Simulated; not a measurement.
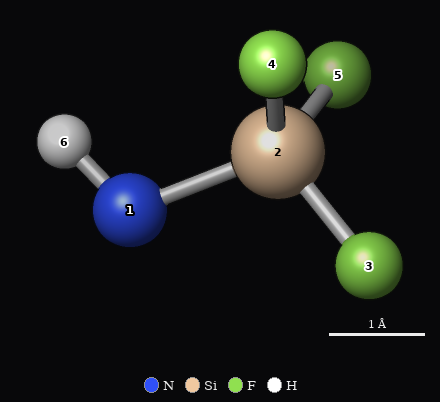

The structure as given in the input (ball-and-stick view, seen at a tilt; atoms are numbered from 1 in the order of the input).

Geometry relaxation of SiNHF$_{3}$

SiNHF$_{3}$, multiplicity 2, SMILES [NH][Si](F)(F)F, computed with HF/STO-3G, UHF.

The geometry comes from this level: PBE0-D4/def2-TZVP. Figures and captions count atoms from 1; the log counts them from 0 in places.

## Input
```yaml
crystal:
  periodic: [false, false, false]
  atoms:
    - symbol: N
      position_ang: [-0.974500, 0.604600, 0.713900]
    - symbol: Si
      position_ang: [0.193600, -0.089600, -0.346100]
    - symbol: F
      position_ang: [-0.087100, 0.387600, -1.812600]
    - symbol: F
      position_ang: [0.123100, -1.661400, -0.330200]
    - symbol: F
      position_ang: [1.652300, 0.359600, 0.035600]
    - symbol: H
      position_ang: [-0.865300, 0.335400, 1.693200]
basis:
  gaussian: {orbitals: STO-3G}
magnetization: {spin_polarized: true, initial_magnetization: 1}
hamiltonian: {xc: hf}
relax: {f_tol: 0.002}
output: {orbitals: {seedname: orbitals}}
```

Hardware: 1 thread of Arm Neoverse V2, 112 GiB of memory available, shared host.

Launched with:
```bash
dft run input.yaml --threads 1 --pin off --max-ram 3480MiB --events-out events.jsonl --progress --plain --runs-dir runs
```

## What the program printed
```
The last accepted step is kept in runs//last_step.txt (removed where the run ends without a failure and the disk answers)
Functional definition: HF
  name "HF"
  exchange = exact_x
  correlation = 0
433 factors; integrals over basis functions are off by at most 1.2e-5 eV
mean field evaluation 1: about -17250.9856 eV, gradient 1.9e1 eV
mean field evaluation 2: about -17251.0526 eV, gradient 1.9e1 eV
mean field evaluation 4: about -17254.1728 eV, gradient 1.1e0 eV
mean field evaluation 8: about -17254.1908 eV, gradient 1.5e-2 eV
mean field evaluation 16: about -17254.0004 eV, gradient 9.7e-1 eV
mean field evaluation 32: about -17254.1901 eV, gradient 1.8e-1 eV
mean field -17254.19080888 eV, -634.0798169159 hartree, gradient 2.9e-5 eV, S^2 0.757046; 0 other end points of the search recorded, 0 dependent functions left out
the calculation of the forces begins
reference -17254.19080888 eV, -634.0798169159 hartree; 25, 24 occupied and 5, 6 virtual orbitals, 433 factors
relax step   1: F+E_penalty+E_count = -17254.19080888 eV  Δ(F+E_penalty+E_count) = +0.000e0 eV  max|allowed force component| = 1.363e0 eV/Å  Δτ_max = 0.0000 Å  (63 SCF iters, accepted)
these checks for a lower state are left out or cut short: starts, cluster_reference, orbital_swaps, neighbouring_geometries, increment
433 factors; integrals over basis functions are off by at most 1.2e-5 eV
mean field -17254.26202430 eV, -634.0824340343 hartree, gradient 1.4e-5 eV, S^2 0.757786; 0 other end points of the search recorded, 0 dependent functions left out
the calculation of the forces begins
reference -17254.26202430 eV, -634.0824340343 hartree; 25, 24 occupied and 5, 6 virtual orbitals, 433 factors
relax step   2: F+E_penalty+E_count = -17254.26202430 eV  Δ(F+E_penalty+E_count) = -7.122e-2 eV  max|allowed force component| = 7.935e-1 eV/Å  Δτ_max = 0.0250 Å  (30 SCF iters, accepted)
these checks for a lower state are left out or cut short: starts, cluster_reference, orbital_swaps, neighbouring_geometries, increment
433 factors; integrals over basis functions are off by at most 1.3e-5 eV
mean field -17254.29623678 eV, -634.0836913198 hartree, gradient 1.7e-5 eV, S^2 0.758755; 0 other end points of the search recorded, 0 dependent functions left out
the calculation of the forces begins
reference -17254.29623678 eV, -634.0836913198 hartree; 25, 24 occupied and 5, 6 virtual orbitals, 433 factors
relax step   3: F+E_penalty+E_count = -17254.29623678 eV  Δ(F+E_penalty+E_count) = -3.421e-2 eV  max|allowed force component| = 2.264e-1 eV/Å  Δτ_max = 0.0450 Å  (37 SCF iters, accepted)
these checks for a lower state are left out or cut short: starts, cluster_reference, orbital_swaps, neighbouring_geometries, increment
433 factors; integrals over basis functions are off by at most 1.3e-5 eV
mean field -17254.29727367 eV, -634.0837294245 hartree, gradient 2.3e-5 eV, S^2 0.758640; 0 other end points of the search recorded, 0 dependent functions left out
the calculation of the forces begins
reference -17254.29727367 eV, -634.0837294245 hartree; 25, 24 occupied and 5, 6 virtual orbitals, 433 factors
relax step   4: F+E_penalty+E_count = -17254.29727367 eV  Δ(F+E_penalty+E_count) = -1.037e-3 eV  max|allowed force component| = 2.885e-2 eV/Å  Δτ_max = 0.0040 Å  (29 SCF iters, accepted)
these checks for a lower state are left out or cut short: starts, cluster_reference, orbital_swaps, neighbouring_geometries, increment
433 factors; integrals over basis functions are off by at most 1.3e-5 eV
mean field evaluation 64: about -17254.2974 eV, gradient 1.9e-5 eV
mean field -17254.29738275 eV, -634.0837334332 hartree, gradient 1.9e-5 eV, S^2 0.758593; 0 other end points of the search recorded, 0 dependent functions left out
the calculation of the forces begins
reference -17254.29738275 eV, -634.0837334332 hartree; 25, 24 occupied and 5, 6 virtual orbitals, 433 factors
relax step   5: F+E_penalty+E_count = -17254.29738275 eV  Δ(F+E_penalty+E_count) = -1.091e-4 eV  max|allowed force component| = 2.022e-2 eV/Å  Δτ_max = 0.0059 Å  (30 SCF iters, accepted)
these checks for a lower state are left out or cut short: starts, cluster_reference, orbital_swaps, neighbouring_geometries, increment
433 factors; integrals over basis functions are off by at most 1.3e-5 eV
mean field -17254.29739214 eV, -634.0837337784 hartree, gradient 1.7e-5 eV, S^2 0.758610; 0 other end points of the search recorded, 0 dependent functions left out
the calculation of the forces begins
reference -17254.29739214 eV, -634.0837337784 hartree; 25, 24 occupied and 5, 6 virtual orbitals, 433 factors
relax step   6: F+E_penalty+E_count = -17254.29739214 eV  Δ(F+E_penalty+E_count) = -9.393e-6 eV  max|allowed force component| = 1.009e-3 eV/Å  Δτ_max = 0.0005 Å  (31 SCF iters, accepted)
```

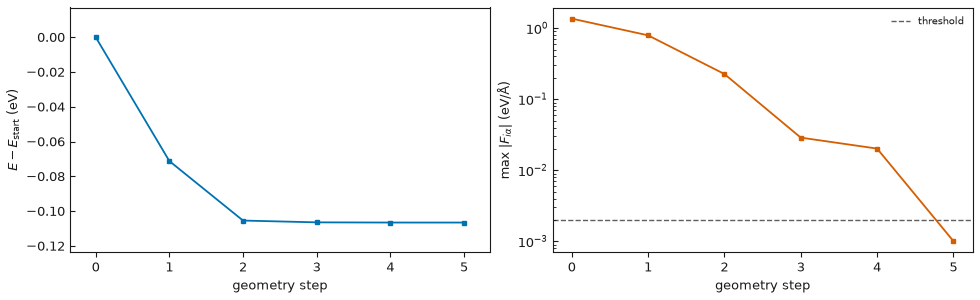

Progress of the relaxation, step by step (the first geometry is step 0 here and step 1 in the log).

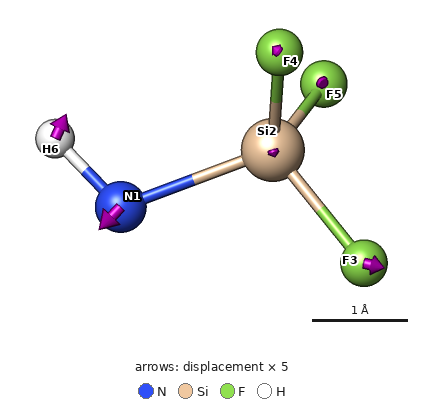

The starting structure with the displacements as pink arrows, magnified 5 times (ball-and-stick view, seen at a tilt). The two geometries are laid on each other by the best rigid fit. The atom that moves furthest after the best rigid fit is N1 (0.068 Å). Largest moves by element: N 0.068 Å, H 0.058 Å, F 0.047 Å, Si 0.017 Å. Among the contacts that change: N1–Si2 1.723 → 1.784 Å, N1–H6 1.021 → 1.052 Å, Si2–F3 1.568 → 1.589 Å. Among the angles that change: Si2–N1–H6 114.3° → 107.2°. After 5 geometry steps the energy has fallen by 0.107 eV. The largest force component goes from 1.4 to 0.001 eV/Å. (Atoms are counted from 1 in the order of the input.)

```
433 factors; integrals over basis functions are off by at most 1.3e-5 eV
mean field -17254.29739214 eV, -634.0837337784 hartree, gradient 1.6e-5 eV, S^2 0.758610; 1 other end points of the search recorded, 0 dependent functions left out
the calculation of the forces begins
reference -17254.29739214 eV, -634.0837337784 hartree; 25, 24 occupied and 5, 6 virtual orbitals, 433 factors
Total energy: -17254.29739214 eV, -634.0837337784 hartree
Atom 0 at    -1.028913     0.643446     0.728080 Å, force    -0.000363     0.000180    -0.000184 eV/Å
Atom 1 at     0.185814    -0.081058    -0.358852 Å, force     0.000444    -0.000423     0.000227 eV/Å
Atom 2 at    -0.071564     0.383964    -1.856827 Å, force    -0.000550     0.000601    -0.000413 eV/Å
Atom 3 at     0.117509    -1.672903    -0.313222 Å, force     0.000800     0.000610     0.000419 eV/Å
Atom 4 at     1.659689     0.363607     0.054274 Å, force    -0.000371    -0.001009     0.000018 eV/Å
Atom 5 at    -0.820436     0.299146     1.700346 Å, force     0.000039     0.000041    -0.000067 eV/Å
Dipole moment:     0.087237    -0.110333     0.228914 e Å
```

## Trajectory as extended XYZ (Å, eV, eV/Å), 6 frames, from step=1 to step=6
```
6
Properties=species:S:1:pos:R:3:forces:R:3 step=1 energy=-17254.19081
N    -0.9745    0.6046    0.7139   -1.3632   1.1138  -0.3738
Si    0.1936   -0.0896   -0.3461    0.4170  -0.2833  -0.2274
F    -0.0871    0.3876   -1.8126   -0.1673   0.2841  -0.8684
F     0.1231   -1.6614   -0.3302    0.0050  -0.8340   0.0473
F     1.6523    0.3596    0.0356    0.7878   0.1910   0.2321
H    -0.8653    0.3354    1.6932    0.3208  -0.4716   1.1902
6
Properties=species:S:1:pos:R:3:forces:R:3 step=2 energy=-17254.26202
N    -0.9944    0.6192    0.7175   -0.7935   0.5509   0.2955
Si    0.1937   -0.0884   -0.3526    0.2284  -0.1665  -0.0634
F    -0.0812    0.3865   -1.8311   -0.0956   0.1603  -0.4829
F     0.1237   -1.6688   -0.3291    0.0095  -0.4669   0.0360
F     1.6596    0.3606    0.0379    0.4410   0.0982   0.1371
H    -0.8593    0.3272    1.7112    0.2102  -0.1760   0.0777
6
Properties=species:S:1:pos:R:3:forces:R:3 step=3 energy=-17254.29624
N    -1.0303    0.6452    0.7254    0.0755  -0.1013   0.2264
Si    0.1888   -0.0839   -0.3559   -0.0181   0.0307  -0.0896
F    -0.0745    0.3854   -1.8534    0.0250  -0.0274   0.0499
F     0.1192   -1.6772   -0.3176    0.0134   0.0592   0.0246
F     1.6648    0.3641    0.0510   -0.0562  -0.0330   0.0068
H    -0.8259    0.3026    1.7043   -0.0396   0.0717  -0.2180
6
Properties=species:S:1:pos:R:3:forces:R:3 step=4 energy=-17254.29727
N    -1.0285    0.6432    0.7283    0.0102  -0.0052  -0.0154
Si    0.1874   -0.0825   -0.3579   -0.0288   0.0232  -0.0075
F    -0.0725    0.3843   -1.8554    0.0040  -0.0051   0.0141
F     0.1185   -1.6745   -0.3158    0.0059   0.0063   0.0105
F     1.6618    0.3637    0.0521   -0.0060  -0.0096   0.0069
H    -0.8246    0.3019    1.7026    0.0147  -0.0096  -0.0085
6
Properties=species:S:1:pos:R:3:forces:R:3 step=5 energy=-17254.29738
N    -1.0287    0.6434    0.7278   -0.0093   0.0055   0.0075
Si    0.1858   -0.0811   -0.3584    0.0072  -0.0020  -0.0202
F    -0.0716    0.3839   -1.8565    0.0000   0.0001   0.0013
F     0.1171   -1.6729   -0.3133    0.0026  -0.0010   0.0028
F     1.6596    0.3640    0.0543    0.0013  -0.0028   0.0021
H    -0.8202    0.2990    1.6999   -0.0018   0.0002   0.0066
6
Properties=species:S:1:pos:R:3:forces:R:3 step=6 energy=-17254.29739
N    -1.0289    0.6434    0.7281   -0.0004   0.0002  -0.0002
Si    0.1858   -0.0811   -0.3589    0.0004  -0.0004   0.0002
F    -0.0716    0.3840   -1.8568   -0.0006   0.0006  -0.0004
F     0.1175   -1.6729   -0.3132    0.0008   0.0006   0.0004
F     1.6597    0.3636    0.0543   -0.0004  -0.0010   0.0000
H    -0.8204    0.2991    1.7003    0.0000   0.0000  -0.0001
```

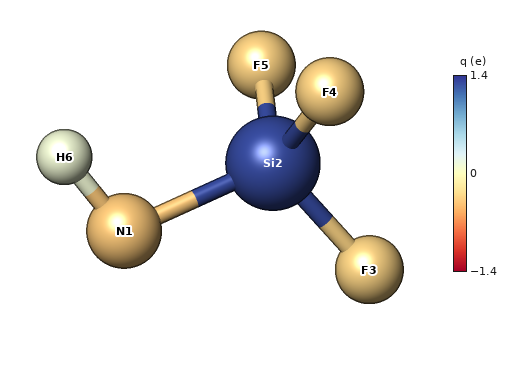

Mulliken charges, as the colour of each atom (ball-and-stick view, seen at a tilt; atoms are numbered from 1 in the order of the input; Mulliken charges depend strongly on the basis). By element: N −0.40, Si +1.30, F −0.34 and H +0.12 e.

## Summary

| quantity | value |
| --- | --- |
| outcome | converged |
| total energy | −634.083734 hartree |
| basis functions | 30 |
| largest force | 0.001 eV/Å |
| ⟨S²⟩ | 0.759 |
| SCF solution under orbital rotations | stable |
| HOMO (either spin) | −9.04 eV |
| LUMO (either spin) | 7.42 eV |
| dipole moment | 1.29 D |
| wall time | 4.8 s |
| peak memory | 0.11 GiB |
